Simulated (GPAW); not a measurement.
# Disilanedithiol between two Ir chains: one junction, four ways to compute it

The conductance of disilanedithiol between two Ir chains at zero bias, for electrons of each energy, on one geometry (GPAW), by PBE and DZP basis; PBE and SZP basis; PBE and SZ basis; revPBE and DZP basis. SZ, SZP and DZP are atomic-orbital bases of growing size. The atoms stand where they were built, without relaxation. Spin–orbit coupling is left out. Both spins are treated alike.

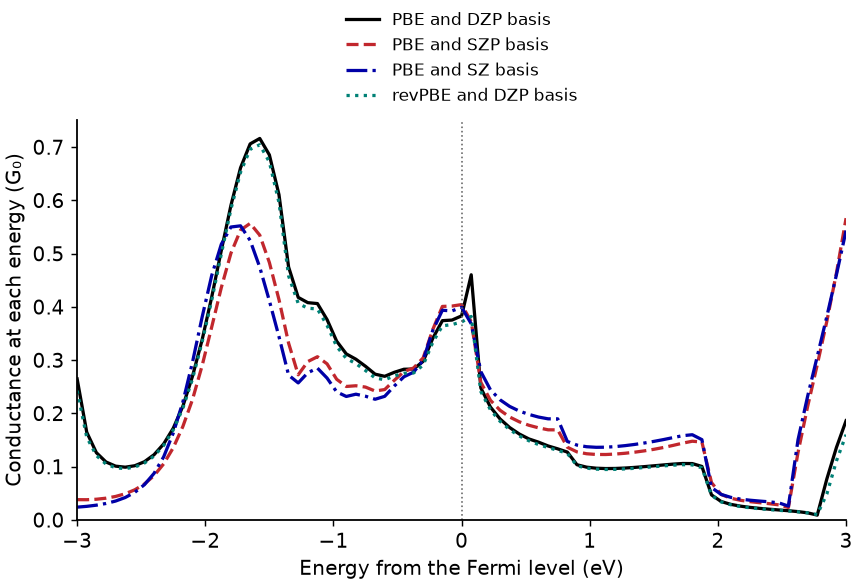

```
                 run  conductance at the Fermi level (G₀ = 2e²/h)
   PBE and DZP basis                                        0.383
   PBE and SZP basis                                        0.404
    PBE and SZ basis                                        0.399
revPBE and DZP basis                                        0.372
```

At the Fermi level the conductances lie within 9 % of each other. Over the whole window the curves differ from the first one by 0.10, 0.11 and 0.01 (root mean square). The largest difference from the first one anywhere in the window is 0.38 G₀. Peaks and dips narrower than the step between energies can be missed or misdrawn.

Measured cost of this study's runs, whether or not they are used above (GPAW, transmission, SiH2Ir7S, 22 atoms, k-mesh 1×1×2, transverse mesh 1×1), all on 2 threads of Intel Xeon 6975P-C (Granite Rapids), shared host:

| level | basis | wall time |
| --- | --- | --- |
| PBE, LCAO | dzp | 3.9 min |
| PBE, LCAO | szp(dzp) | 3 min |
| PBE, LCAO | sz(dzp) | 2.4 min |
| revPBE, LCAO | dzp | 3.5 min |
